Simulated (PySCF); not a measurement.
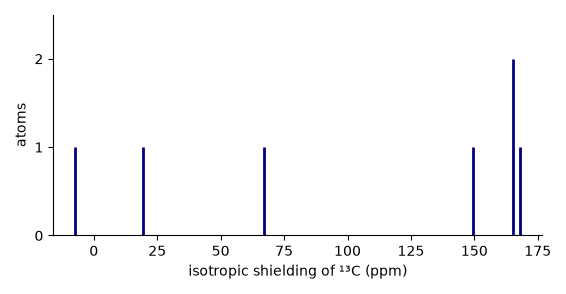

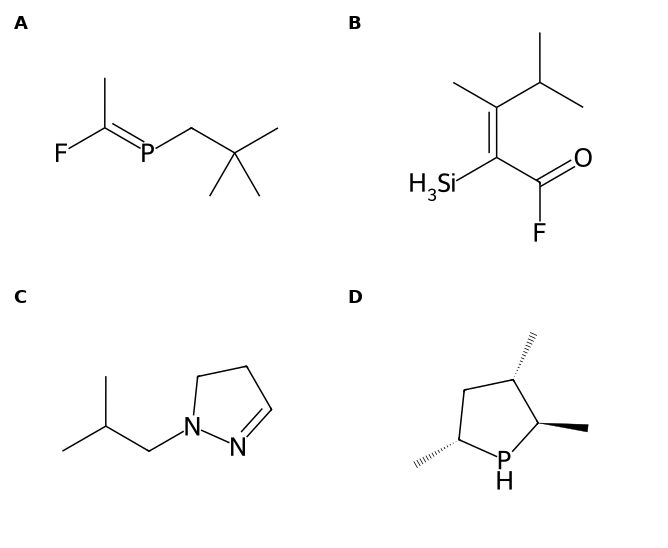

The sticks are computed shieldings of one of the molecules, for one fixed geometry (GFN2-xTB) with near-equal lines merged to their mean. Low shielding means a high chemical shift. Method: GIAO PBE0/pcSseg-1 NMR shielding, non-relativistic, gas phase (PySCF 2.14.0).

### Which molecule gives this pattern?

B, `C/C(=C(\[SiH3])C(=O)F)C(C)C`. Its 7 C atoms give lines at −7.3, 19.2, 66.9, 149.6, 165.2 (2 atoms), 168.0 ppm.

The geometry is semi-empirical. Around P, Si such bond lengths and angles can be off by a tenth of an ångström or more and by several degrees, and values that hang on the shape move with them.

Time and hardware: 4 timed runs behind this (PBE0/pcSseg-1 NMR shielding; inputs of 23 atoms) took 95 s to 3.5 min of wall time each, on one thread (processor not recorded).
